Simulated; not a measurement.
## Ni (Fm-3m): ballistic conductance

Wanted: the ballistic conductance of Ni (Fm-3m) along low-index directions, as a figure of merit for narrow wires.

Main program and level: unnamed code; plane-wave DFT, PBE, PAW files, collinear spin; ballistic transport by layer matching (Landauer), zero bias.

### Step 1. Set-up

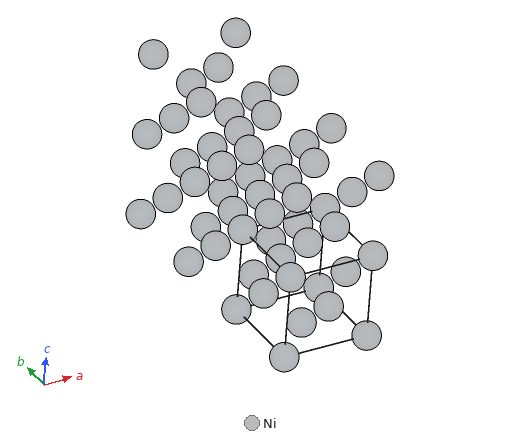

Start, viewed from a free direction; nickel light grey. 1×3×2 cells are drawn. This picture shows the conventional cell, with its axes. Some periodic images of atoms are drawn too.

### Step 2. The bulk crystal

A single point of the primitive cell comes first: the pressure, the moment and the density of states show where the cell and the Fermi level stand, and the states by energy give velocity sums over the whole Fermi surface.

The input, input.yaml:

```yaml
crystal:
  lattice:
    - [0.0, 1.762, 1.762]
    - [1.762, 0.0, 1.762]
    - [1.762, 1.762, 0.0]
  atoms:
    - { symbol: Ni, position: [0.0, 0.0, 0.0], spin: 1.0 }
magnetization:
  spin_polarized: true
hamiltonian:
  xc: pbe
scf:
  occupations: { method: fermi_dirac, width: 0.05 }
kpoints:
  mp_grid: { grid: [20, 20, 20] }
output:
  states_by_energy: { minimum_broadening: 0.025 }
  dos: { projected: false, e_range: [-8, 6], de: 0.05 }
  forces: true
  stress: true
```

On the command line:

```sh
$ dft run input.yaml --threads 4 --pin off --max-ram 14336MiB --backend cpu --events-out ev --progress --plain --runs-dir out
```

Numbers of over 12 decimals in the logs are rounded to 6 here.

Output:

```text
Engine: dft, aarch64-unknown-linux-gnu
Pseudopotentials: kind: paw
Pseudopotential: Ni, paw, valence charge 18, recommended cutoff 420 eV (normal), Ni.paw
Functional definition: PBE
  parameter kappa = 0.804
  parameter beta = 0.066725
  exchange = pbe_x(kappa = kappa, mu = beta*pi^2/3)
  correlation = pbe_c(beta = beta)
Crystal: 1 atoms, lattice volume = 10.941 Å³
Basis set: ecut = 420 eV, 181 PW (Γ), exchange–correlation on 36×36×36 points (8 copies of the dense FFT grid, shifted against one another)
Bands: 14, of which v1, the nominal top of the filled ones, is band 9 counted from 1 (8 counted from 0)
Symmetry: 48 space group operations
Space group: Fm-3m (ITA 225), of the structure as read, at distance tolerance 2.2e-5 Å
Magnetic group: BNS 225.116 (UNI 1618), of the structure as read, at distance tolerance 2.2e-5 Å
k-points: 256 of 8000
Non-local potential: Ni, projectors of the file, l = 0: 3, l = 1: 2, l = 2: 3, l = 3: 1
PAW form: soft (Blöchl's): semilocal exchange-correlation on the pseudo side does not see the compensation charge
PAW one-centre angular grid: Ni, 590 points (default); XC on 64 Gauss nodes
Initial density: superposition of atomic densities (chi_scale 0.1, normalization cell)
Starting moments: Σ|m| = 1 μB on 1 of 1 site
Initial wavefunctions: pseudopotential atomic-orbital guess
Functional: x = pbe(κ = 0.804, μ = 0.219515), c = pbe(β = 0.066725)
SCF iter   1: F=—  HF=-5839.020217 eV  |F-HF|=—  |Δ(HF+E_count)|=         —  Δρ=6.14e-2 (↑4.01e-2 ↓6.14e-2)  dr2=6.72e-1  dr2_m=1.61e-2  M=0.881 μB ∫|m|=0.943 μB  β_m=0.30  ethr=3.10e-3  ⟨swp⟩=5.7  Hψ=37800  notcnv=0
Mixer restart at iter 1: flushing history
preconditioner: auto → none  [metal: Δε(μ)=0.003 eV  Ē_g=15.835 eV  σ=0.050 eV  W_gap=0.01  n_scr=0 (ndim 8)  ℏωp=35.5 eV  f_vac=0.000  D(μ)=1.31/eV (n_scr^D=14)]
SCF iter   2: F=—  HF=-5838.878317 eV  |F-HF|=—  |Δ(HF+E_count)|=   1.42e-1  Δρ=5.06e-2 (↑2.85e-2 ↓5.06e-2)  dr2=2.95e-1  dr2_m=2.39e-2  M=0.753 μB ∫|m|=0.820 μB  β_m=0.24  ethr=3.10e-3  ⟨swp⟩=2.6  Hψ=15163  notcnv=0  defer=174
SCF iter   3: F=—  HF=-5839.038935 eV  |F-HF|=—  |Δ(HF+E_count)|=   1.61e-1  Δρ=2.38e-2 (↑1.02e-2 ↓2.38e-2)  dr2=2.90e-2  dr2_m=1.43e-2  M=0.762 μB ∫|m|=0.832 μB  β_m=0.34  ethr=1.64e-3  ⟨swp⟩=2.5  Hψ=12107  notcnv=0  defer=174
SCF iter   4: F=—  HF=-5839.425932 eV  |F-HF|=—  |Δ(HF+E_count)|=   3.87e-1  Δρ=2.54e-2 (↑7.46e-3 ↓2.54e-2)  dr2=3.97e-2  dr2_m=1.57e-2  M=0.703 μB ∫|m|=0.780 μB  β_m=0.11  ethr=1.61e-4  ⟨swp⟩=2.3  Hψ=12474  notcnv=0  defer=176
SCF iter   5: F=—  HF=-5839.456566 eV  |F-HF|=—  |Δ(HF+E_count)|=   3.06e-2  Δρ=1.01e-2 (↑8.22e-3 ↓1.01e-2)  dr2=2.27e-3  dr2_m=6.16e-3  M=0.709 μB ∫|m|=0.787 μB  β_m=0.28  ethr=1.61e-4  ⟨swp⟩=2.3  Hψ=12047  notcnv=0  defer=190
SCF iter   6: F=—  HF=-5839.681441 eV  |F-HF|=—  |Δ(HF+E_count)|=   2.25e-1  Δρ=5.36e-3 (↑2.08e-3 ↓5.36e-3)  dr2=2.90e-3  dr2_m=5.28e-4  M=0.665 μB ∫|m|=0.749 μB  β_m=0.41  ethr=1.26e-5  ⟨swp⟩=2.0  Hψ=15846  notcnv=0  defer=207
SCF iter   7: F=—  HF=-5839.727707 eV  |F-HF|=—  |Δ(HF+E_count)|=   4.63e-2  Δρ=2.97e-3 (↑2.95e-3 ↓2.97e-3)  dr2=4.51e-6  dr2_m=8.78e-4  M=0.640 μB ∫|m|=0.731 μB  β_m=0.56  ethr=1.26e-5  ⟨swp⟩=2.2  Hψ=15426  notcnv=0  defer=216
SCF iter   8: F=—  HF=-5839.727838 eV  |F-HF|=—  |Δ(HF+E_count)|=   1.31e-4  Δρ=2.75e-3 (↑2.75e-3 ↓2.19e-3)  dr2=3.28e-5  dr2_m=6.09e-4  M=0.640 μB ∫|m|=0.731 μB  β_m=0.78  ethr=2.51e-8  ⟨swp⟩=2.1  Hψ=9240  notcnv=0  defer=216
SCF iter   9: F=—  HF=-5839.728220 eV  |F-HF|=—  |Δ(HF+E_count)|=   3.82e-4  Δρ=1.30e-3 (↑8.31e-4 ↓1.30e-3)  dr2=1.70e-5  dr2_m=1.13e-4  M=0.638 μB ∫|m|=0.730 μB  β_m=0.89  ethr=2.51e-8  ⟨swp⟩=2.4  Hψ=12802  notcnv=0  defer=216
SCF iter  10: F=—  HF=-5839.728201 eV  |F-HF|=—  |Δ(HF+E_count)|=   1.83e-5  Δρ=4.64e-4 (↑2.22e-4 ↓4.64e-4)  dr2=3.13e-5  dr2_m=1.56e-6  M=0.638 μB ∫|m|=0.730 μB  β_m=0.94  ethr=2.51e-8  ⟨swp⟩=1.7  Hψ=9348  notcnv=0  defer=216
SCF iter  11: F=—  HF=-5839.728210 eV  |F-HF|=—  |Δ(HF+E_count)|=   8.15e-6  Δρ=6.23e-5 (↑6.23e-5 ↓1.43e-5)  dr2=3.07e-7  dr2_m=8.50e-8  M=0.638 μB ∫|m|=0.731 μB  β_m=0.97  ethr=2.51e-8  ⟨swp⟩=2.3  Hψ=11827  notcnv=0  defer=216
SCF iter  12: F=—  HF=-5839.728210 eV  |F-HF|=—  |Δ(HF+E_count)|=   6.80e-8  Δρ=1.32e-5 (↑6.07e-6 ↓1.32e-5)  dr2=2.42e-8  dr2_m=1.33e-9  M=0.638 μB ∫|m|=0.731 μB  β_m=0.99  ethr=1.71e-9  ⟨swp⟩=2.0  Hψ=9306  notcnv=0  defer=216
SCF iter  13: F=-5839.728210 eV  HF=-5839.728210 eV  |F-HF|=4.82e-10  |Δ(HF+E_count)|=  2.09e-11  Δρ=1.96e-6 (↑1.07e-6 ↓1.96e-6)  dr2=6.00e-10  dr2_m=2.23e-11  M=0.638 μB ∫|m|=0.731 μB  ethr=1.35e-10  ⟨swp⟩=4.0  Hψ=24509  notcnv=0
SCF 1 converged in 13 iterations: F = -5839.728210 eV  dr2 = 6.00e-10
  greatest PAW one-centre occupation: 1.001 electrons in one spin orbital (limit 2), on the Ni atom at site 0 (counted from 0), in its partial waves of l = 1
NSCF: frozen V_eff on 8 k-points
SCF converged after 13 iterations
Magnetization: 0.6383 μB (9.3192 up, 8.6808 down)
Absolute magnetization: 0.7314 μB (∫|ρ↑−ρ↓|, with the PAW one-centre terms)
Spin contamination: 0.0072 ħ² per cell (⟨S²⟩ above its minimum at these occupations)
Per-site moments (μB) at R_I (Å): [(0.677672, 1.027886)]
Free energy (F): -5839.728210 eV
Harris-Foulkes:  -5839.728210 eV  (|F-HF|=4.82e-10)
Internal energy: -5839.714303 eV  (E = F + TS)
E sigma→0 (E₀):  -5839.721256 eV
Entropy (-TS):   -0.013907 eV (-13.907 meV/atom)
Fermi energy:    18.060539 eV
--- Per-component energies (eV) ---
  E_band       = -286.395099
  E_kinetic    = 281.983500
  E_local      = -3446.147612  (includes V_loc(G=0)·N_el)
  E_nonlocal   = 635.565929
  E_hartree    = 1438.274991
  E_xc         = -84.747299
  E_vxc        = -109.277811  (∫ρ·V_xc dr)
  E_paw        = -1629.654937  (= ΣΔE_a)
  E_vpaw       = -525.071571  (= ΣTr[D̂ρ^β])
  E_aug_tail   = 0.000604  (compensation charges beyond the density's cutoff)
  E_ewald      = -3034.989480
  E_smearing   = -0.013907  (= −TS)
  E_closure    = 0.000000  (closes the sum)
  Σ components = -5839.728210   (vs F -5839.728210, Δ=0.00e0)
--- Forces (eV/Å), atoms counted from 1 ---
  atom   1  Ni    -0.00000000     0.00000000     0.00000000
  max |Σ_I F_I| component: 9.86e-32 eV/Å
--- Stress (GPa, compression-positive) ---
       -0.877577      -0.000000       0.000000
        0.000000      -0.877577      -0.000000
       -0.000000      -0.000000      -0.877577
  P = ⅓ Tr σ = -0.8776 GPa (-8.776 kbar)
--- Band table (eV; the first three rows and the last of 512) ---
  k-point 0 ↑: bands = [... 5 lower, 15.6033, 15.6033, 15.6033, 16.7854, 16.7854, 41.5014, 45.4283, 45.4283, ... 1 higher]
  k-point 1 ↑: bands = [... 5 lower, 15.5778, 15.6254, 15.6254, 16.7759, 16.7759, 41.2020, 44.0252, 45.1464, ... 1 higher]
  k-point 2 ↑: bands = [... 5 lower, 15.5073, 15.6853, 15.6853, 16.7536, 16.7536, 39.7590, 42.7991, 44.5955, ... 1 higher]
  k-point 255 ↓: bands = [... 5 lower, 15.5796, 15.5796, 17.2950, 18.4592, 25.8682, 25.8682, 28.0888, 29.1206, ... 1 higher]
```

The job ended after 2.1 min (4 threads of Arm Neoverse V1, shared host; peak memory 0.98 GiB).

In the SCF lines HF is the Harris–Foulkes energy and dr2 the Hartree energy of the density residual, in eV; the loop may stop once dr2 is under the threshold and the program's other checks hold. Hψ counts applications of the Hamiltonian.

Numbers from this step:

| Item | Value |
| --- | --- |
| free energy | -5839.7282 eV |
| energy at zero smearing | -5839.7213 eV |
| Fermi energy | 18.06 eV |
| magnetization | 0.6383 μB |
| absolute magnetization | 0.7314 μB |
| site moments | 0.6777 μB |
| pressure | -0.8776 GPa |

The density of states has structure finer than the step of the table below, so its rows give means over 0.5 eV, whole bins alone (the curve runs from -8 to 6 eV). Peaks (eV: height): total -2.25: 3.13, -1.50: 3.40, -0.65: 3.99, 0.10: 2.51; up -3.75: 1.07, -2.25: 1.97, -0.65: 2.77; down -3.25: 0.938, -1.90: 1.54, -1.50: 1.98, -0.75: 1.48, 0.10: 2.33.

Cut short of the highest computed levels, where the bands run out. Table of density of states by energy, zero at the Fermi level; means over each step; values in states/eV a cell:

```csv
energy (eV),total,up,down
-7.5,0.0963,0.0481,0.0481
-7.0,0.118,0.0594,0.0586
-6.5,0.144,0.0731,0.0705
-6.0,0.178,0.0924,0.0856
-5.5,0.234,0.126,0.107
-5.0,0.386,0.238,0.148
-4.5,0.816,0.524,0.293
-4.0,1.36,0.872,0.491
-3.5,1.57,0.878,0.696
-3.0,1.87,1.04,0.828
-2.5,2.34,1.46,0.877
-2.0,2.50,1.21,1.29
-1.5,2.64,1.28,1.36
-1.0,2.58,1.42,1.16
-0.5,2.27,1.14,1.13
0.0,1.72,0.175,1.54
0.5,0.587,0.157,0.430
1.0,0.331,0.146,0.184
1.5,0.305,0.139,0.166
2.0,0.285,0.132,0.153
2.5,0.275,0.130,0.145
3.0,0.254,0.120,0.134
3.5,0.228,0.108,0.120
4.0,0.204,0.0969,0.107
4.5,0.177,0.0834,0.0939
5.0,0.146,0.0687,0.0776
5.5,0.137,0.0723,0.0652
```

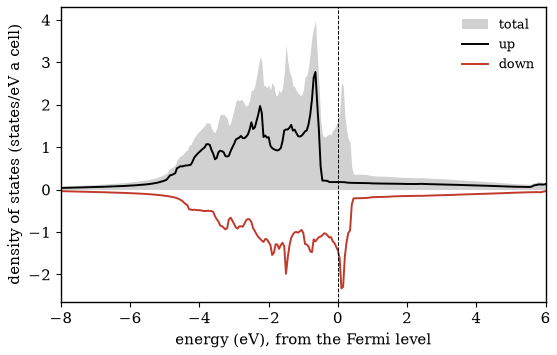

Density of states, plotted against energy. Down spins are drawn negative.

The pressure of -0.88 GPa shows that this functional would shrink the cell, by an amount that the stiffness sets; the lattice is kept as given.

### Step 3. Current along the normal of (100)

System of this step: Ni. It takes space group Fm-3m (No. 225, cubic). The conventional cell has a = 3.524 Å, b = 3.524 Å, c = 3.524 Å, α = 90.00°, β = 90.00°, γ = 90.00°. Ni has 12 Ni at 2.49 Å nearest. built on the (1 0 0) plane.

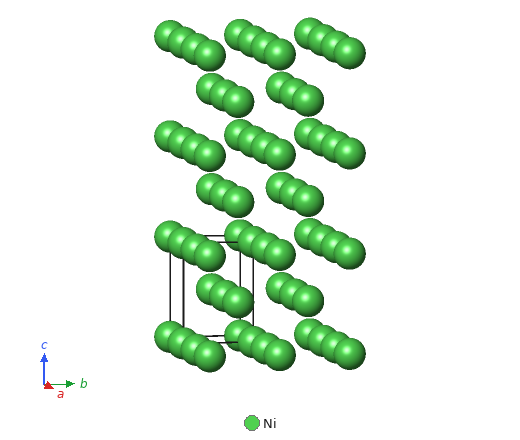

The cell of this step (nickel green). 3×2×3 cells are drawn. Some periodic images of atoms are drawn too.

input.yaml, the sections that differ from step 2:

```yaml
crystal:
  lattice:
    - [2.4918442969, 0.0, 0.0]
    - [0.0, 2.4918442969, 0.0]
    - [0.0, 0.0, 3.524]
  atoms:
    - { symbol: Ni, position: [0.0, 0.0, 0.0], spin: 1.0 }
    - { symbol: Ni, position: [0.5, 0.5, 0.5], spin: 1.0 }
kpoints:
  mp_grid: { grid: [16, 16, 11] }
output:
  transmission:
    leads: [[0, 0]]
    kmesh: [34, 34]
    e_range: [-0.27, 0.27]
    de: 0.036
# magnetization, hamiltonian, scf: as in step 2
```

Output:

```text
[...]
Crystal: 2 atoms, lattice volume = 21.882 Å³
Basis set: ecut = 420 eV, 403 PW (Γ)
Bands: 23, of which v1, the nominal top of the filled ones, is band 18 counted from 1 (17 counted from 0)
Symmetry: 32 space group operations
[...]
k-points: 270 of 2816
[...]
Starting moments: Σ|m| = 2 μB on 2 of 2 sites
[...]
iter 1 solved again at ethr=2.78e-3 eV; its pass at ethr=3.10e-3 eV (dr2=1.00e0 eV) is discarded
[...]
SCF iter  12: F=-11679.455242 eV  HF=-11679.455242 eV  |F-HF|=5.06e-9  |Δ(HF+E_count)|=   1.29e-9  Δρ=5.00e-6 (↑2.11e-6 ↓5.00e-6)  dr2=6.65e-9  dr2_m=4.93e-10  M=1.264 μB ∫|m|=1.448 μB  ethr=5.88e-11  ⟨swp⟩=2.5  Hψ=35630  notcnv=0
SCF 1 converged in 12 iterations: F = -11679.455242 eV  dr2 = 6.65e-9
[...]
the search or the solves at the SCF's close seem to have found levels that the self-consistency loop had missed (the run counts 1). By its estimate they hold under 1e-12 electrons; where the run keeps them, the occupations were computed again with them
transmission: 175 of 1710 steps passed
transmission: 345 of 1710 steps passed
[...]
transmission: 1710 of 1710 steps passed
SCF converged after 12 iterations
Magnetization: 1.2641 μB (18.6321 up, 17.3679 down)
Absolute magnetization: 1.4494 μB (∫|ρ↑−ρ↓|, with the PAW one-centre terms)
[...]
Per-site moments (μB) at R_I (Å): [(0.671197, 1.027886), (0.671197, 1.027886)]
Free energy (F): -11679.455242 eV
[...]
Internal energy: -11679.427025 eV  (E = F + TS)
E sigma→0 (E₀):  -11679.441134 eV
Entropy (-TS):   -0.028217 eV (-14.108 meV/atom)
Fermi energy:    18.061965 eV
[...]
--- Band table (eV; the first three rows and the last of 540) ---
  k-point 0 ↑: bands = [... 14 lower, 16.7893, 16.7911, 17.4998, 17.5726, 17.5726, 20.4008, 27.1512, 32.7384, ... 1 higher]
  k-point 1 ↑: bands = [... 14 lower, 16.7552, 16.8032, 17.4850, 17.5187, 17.5187, 19.8422, 27.9005, 32.9046, ... 1 higher]
  k-point 2 ↑: bands = [... 14 lower, 16.6528, 16.8441, 17.3662, 17.3662, 17.4418, 18.6559, 29.6733, 33.3907, ... 1 higher]
  k-point 269 ↓: bands = [... 14 lower, 17.3164, 17.3164, 18.4546, 18.4546, 25.2009, 25.2009, 26.5512, 26.5512, ... 1 higher]
--- Transmission ---
  basis      : 57 plane waves across, 5 finite elements along
  points     : 171, standing for a mesh of 34 x 34
  filling    : by the input's occupations and mesh, since the crystals that have channels conduct as metals do. If one of these is a semiconductor, that mesh has misplaced its level
  energies   : 16 from -0.270000 to 0.270000 eV about the Fermi level, 0.036000 eV apart; the leads are filled to 0.000000 eV, and channels, transmission and decay are at 0.018000 eV
  crystal 0  : Ni2, at the sites [0, 0], period 3.5240 Å: whole cells are its period
    offset         : up to 0.0000 Å between an atom of the period and one for which it stands
    filled         : 3.6 meV under the level at which it is neutral
    channels       : 7.897924e-1 up, 2.121107e0 down
    conductance    : 1.8248e15 S/m² at 300 K; may be off by some 0.0 % by where its bands' edges are placed, 1.7 % from the k-mesh, 0.1 % from the distance to neutral
    slowest decay  : 0.0029 /Å at (0.3824, 0.3824)
```

The job ended after 79 s (4 threads; peak memory 0.49 GiB; 4.4 min of CPU time).

Numbers from this step:

```
free energy                                : -11679.4552 eV
energy at zero smearing                    : -11679.4411 eV
magnetization                              : 1.264 μB
absolute magnetization                     : 1.449 μB
site moments                               : 0.6712, 0.6712 μB
cell area                                  : 6.209 Å²
ballistic conductance of the lead          : 1.82e15 S/m²
estimated errors of the lead's conductance : 0, 1.7, 0.1 % (band edges, k-mesh, distance from neutral)
lead conductance per cell                  : 1.462 G₀
```

Per spin. Open channels, zone mean against energy, zero at the Fermi level:

```csv
energy (eV),lead up,lead down
-0.270,0.707,1.81
-0.234,0.748,1.84
-0.198,0.748,1.91
-0.162,0.762,1.90
-0.126,0.748,2.04
-0.090,0.769,2.01
-0.054,0.769,1.97
-0.018,0.790,2.16
0.018,0.790,2.12
0.054,0.790,2.18
0.090,0.811,2.21
0.126,0.824,2.19
0.162,0.807,1.82
0.198,0.800,1.60
0.234,0.807,1.41
0.270,0.821,1.24
```

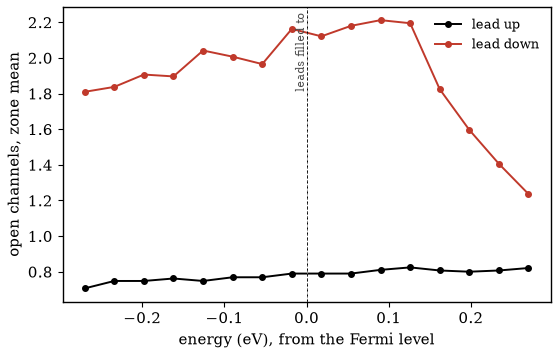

Open channels, zone mean against energy.

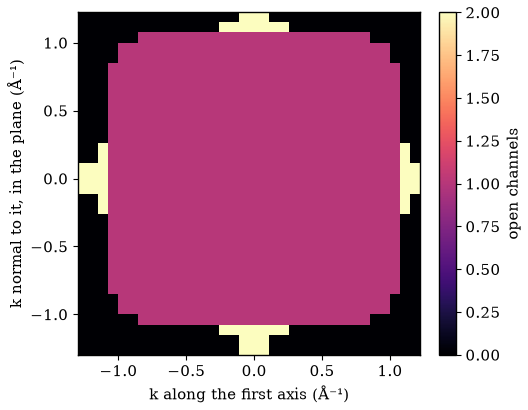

Open channels over k1 and k2. At -0.0180 eV from the Fermi level (the log's summary may quote the solved energy on the other side of it), spin up.

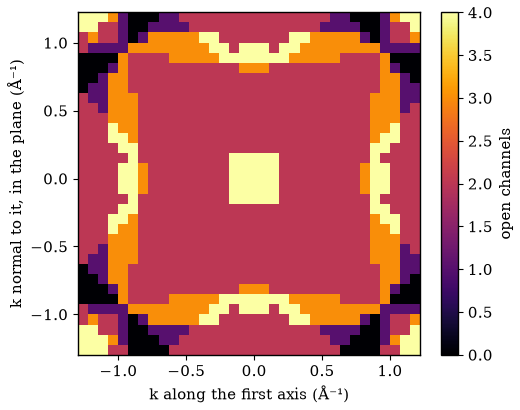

Open channels over k1 and k2. At -0.0180 eV from the Fermi level (the log's summary may quote the solved energy on the other side of it), spin down.

Spin up, k parallel (0, 0); listed up to 1.5 Å⁻¹. The Im kz of the slowest decaying states by energy, zero at the Fermi level:

```csv
energy (eV),decay 1 (Å⁻¹),decay 2 (Å⁻¹),decay 3 (Å⁻¹),decay 4 (Å⁻¹)
-0.270,0.315,0.673,0.776,1.01
-0.234,0.338,0.708,0.788,1.02
-0.198,0.360,0.741,0.800,1.02
-0.162,0.379,0.771,0.812,1.03
-0.126,0.398,0.800,0.824,1.04
-0.090,0.415,0.827,0.835,1.04
-0.054,0.432,0.846,0.853,1.05
-0.018,0.447,0.857,0.877,1.05
0.018,0.462,0.868,0.901,1.06
0.054,0.476,0.878,0.923,1.06
0.090,0.489,0.889,0.944,1.07
0.126,0.502,0.899,0.964,1.07
0.162,0.514,0.909,0.984,1.08
0.198,0.526,0.919,1.00,1.08
0.234,0.537,0.929,1.02,1.09
0.270,0.548,0.939,1.04,1.09
```

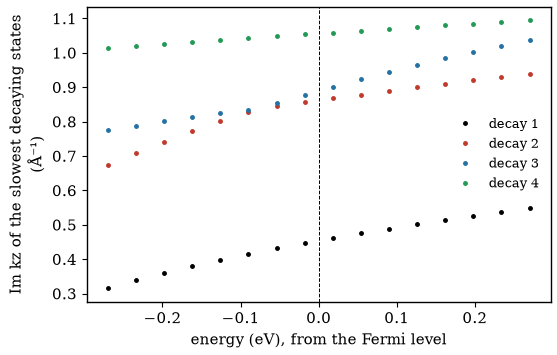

Im kz of the slowest decaying states, plotted against energy.

Spin down, k parallel (0, 0); listed up to 1.5 Å⁻¹. Im kz of the slowest decaying states against energy, zero at the Fermi level:

```csv
energy (eV),decay 1 (Å⁻¹),decay 2 (Å⁻¹),decay 3 (Å⁻¹)
-0.270,0.504,0.828,-
-0.234,0.524,0.836,-
-0.198,0.544,0.844,-
-0.162,0.562,0.852,-
-0.126,0.580,0.860,-
-0.090,0.597,0.868,-
-0.054,0.614,0.875,-
-0.018,0.629,0.883,-
0.018,0.645,0.890,-
0.054,0.660,0.897,-
0.090,0.205,0.674,0.904
0.126,0.317,0.688,0.911
0.162,0.396,0.702,0.918
0.198,0.460,0.716,0.924
0.234,0.515,0.729,0.931
0.270,0.563,0.741,0.938
```

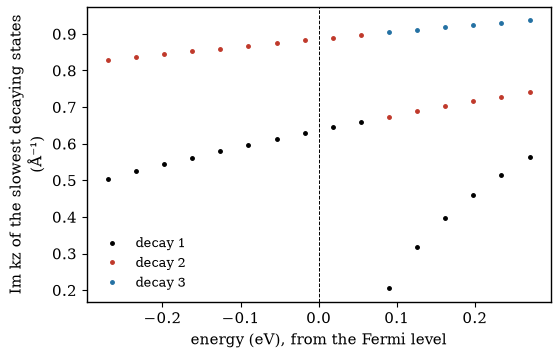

Im kz of the slowest decaying states against energy.

The program's largest error estimate for it is 1.7 %, from the k-mesh.

By hand: G/A = G0 N/A = 7.748×10⁻⁵ S × 1.462 / 6.209×10⁻²⁰ m² = 1.82×10¹⁵ S/m², with N the thermal mean of the channels per spin.

(Part 1 of 4 ends here.)

[Logs are printed without paths, hosts, clocks, repeated set-up lines and the standing remarks that a program may print on its own settings, such as how far it seeks lower states.]

[Hosts, paths, dates, database ids (printed as entryN), source tags and the programs' standing remarks are cut or masked in the printed files.]
